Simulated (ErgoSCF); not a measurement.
# HF/STO-3G run of SiH3Br (SMILES [SiH3]Br)

What is the energy change on altering one bond length of SiH3Br at HF/STO-3G? 

The calculation is run with ErgoSCF 3.8.

4 further runs of the same task are left out: 2 that didn't finish, 2 set aside as unsound or not needed.

**1. The molecule**

SiH3Br has 5 atoms, charge 0, and is taken as a singlet. SMILES: `[SiH3]Br`. Geometry: relaxed at PBE0-D4/def2-TZVP.

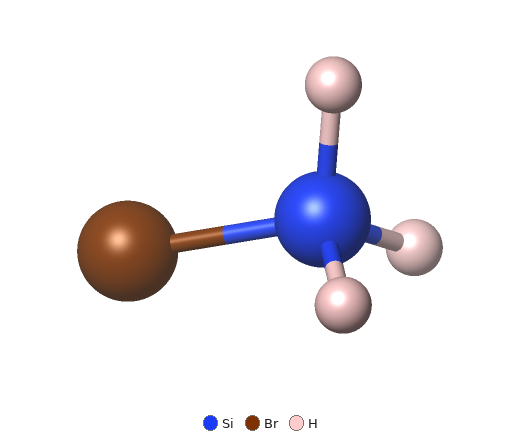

The structure, seen from a chosen angle (silicon blue, bromine brown, hydrogen pink).

**2. The energy at HF/STO-3G**

File geom.xyz:

```xyz
5

Si    -0.147420     0.056100    -0.043220
Br     1.853020    -0.705130     0.543250
H     -1.064550    -0.105170     1.107850
H     -0.625550    -0.731350    -1.202270
H     -0.015510     1.485560    -0.405610
```

File ergo.in:

```
set_nthreads("env")
molecule "geom.xyz"
scf.max_number_of_iterations = 120
tmpdir = "."
scf.use_diagonalization = 1
scf.output_mulliken_pop = 1
basis = "STO-3G"
run "HF"
```

The basis set STO-3G is read from a file made from the Basis Set Exchange's data (not shown).

Command:

```
ergo ergo.in
```

The program printed:

```text
[...]
INSC SCF_general constructor, number of basis functions: 30
[...]
INSC Energy   1 =      -2800.94872651470
[...]
INDE E_LUMO =          0.34277207884
[...]
INSC Energy   9 =      -2832.05169421391  ( diff     -0.000000000011369 )
[...]
RESC CONVERGED after   9 iterations.
RESC FINAL ENERGY:      -2832.05169421391
[...]
INSC SCF: dipole_moment_x [atomic units] =      -0.81446820
INSC SCF: dipole_moment_y [atomic units] =       0.30993216
INSC SCF: dipole_moment_z [atomic units] =      -0.23877973
[...]
```

Run time: 3.3 s. Hardware: 1 thread of Arm Neoverse N1, shared host; peak memory 0.31 GiB.

**3. The distorted shape**

File molecule.xyz:

```xyz
5
BrH3Si
Si    -0.003994     0.292314     0.304465
Br     1.996446    -0.468916     0.890935
H     -0.921124     0.131044     1.455535
H     -0.625550    -0.731350    -1.202270
H      0.127916     1.721774    -0.057925
```

File ergo.in:

```
set_nthreads(1)
scf.use_diagonalization = 1
scf.output_mulliken_pop = 1
spin_polarization = 0
basis = "STO-3G"
tmpdir = "."
scf.max_number_of_iterations = 120
molecule "molecule.xyz"
run "HF"
```

The basis set STO-3G is read from a file made from the Basis Set Exchange's data (not shown).

Command:

```
ergo ergo.in
```

The program printed:

```text
[...]
INSC SCF_general constructor, number of basis functions: 30
[...]
INSC Energy   1 =      -2800.64103898223
[...]
INDE E_LUMO =          0.28070957902
[...]
INSC Energy  11 =      -2831.97369169365  ( diff     -0.000000000005457 )
[...]
RESC CONVERGED after  11 iterations.
RESC FINAL ENERGY:      -2831.97369169365
[...]
INSC SCF: dipole_moment_x [atomic units] =      -0.75384198
INSC SCF: dipole_moment_y [atomic units] =       0.36650410
INSC SCF: dipole_moment_z [atomic units] =      -0.13729697
[...]
```

Wall time 3.9 s (1 thread of Arm Neoverse N1, shared host); peak memory 0.31 GiB.

**4. What came out**

Level: HF/STO-3G.

```
                                                          quantity           value
                                         first shape: total energy  -2832.05169 Eh
                                        first shape: dipole moment          2.30 D
                                     distorted shape: total energy  -2831.97369 Eh
                                    distorted shape: dipole moment          2.16 D
energy change with the Si1–H4 bond stretched from 1.481 to 1.925 Å        2.123 eV
```

What this shows: With the Si1–H4 bond stretched from 1.481 to 1.925 Å the energy rises by 2.12 eV (205 kJ/mol). The first shape isn't relaxed at this level, so the change isn't measured from a minimum. The minimal basis adds a large error of its own.
